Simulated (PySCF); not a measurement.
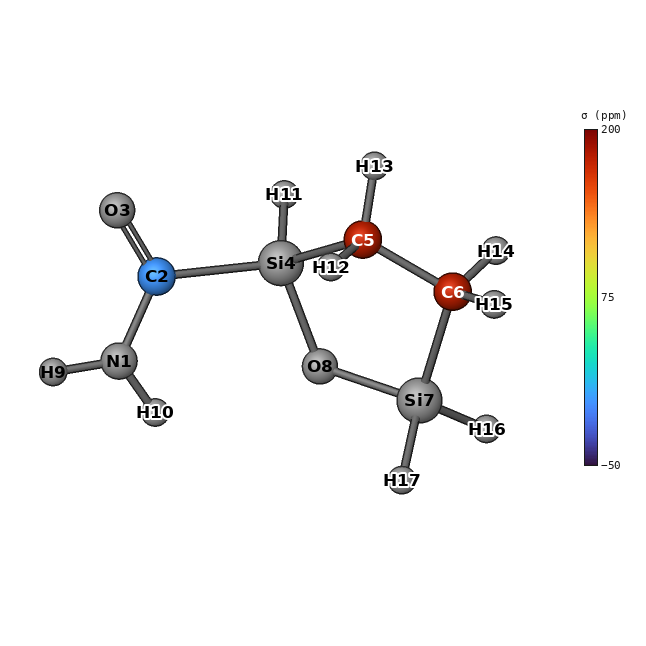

Atoms are coloured by their isotropic NMR shieldings (C only, the others grey). Computed geometry: PBE0-D3(BJ)/def2-SVP optimisation. No frequency run is at hand to confirm it as a minimum. Method: GIAO PBE0/pcSseg-1 NMR shielding, non-relativistic, IEF-PCM methanol (PySCF 2.14.0).

List the isotropic NMR shieldings of the C atoms.

```json
{"atom": "C2", "σ (ppm)": "−1.8"}
{"atom": "C5", "σ (ppm)": "177.1"}
{"atom": "C6", "σ (ppm)": "176.8"}
```

Time and hardware: the PBE0/pcSseg-1 NMR shielding run behind this (17 atoms in its input) took 29 s (wall time) on one thread of Arm Neoverse V2, with a peak memory of 1.1 GiB. The host was shared with other jobs, which can slow a run.
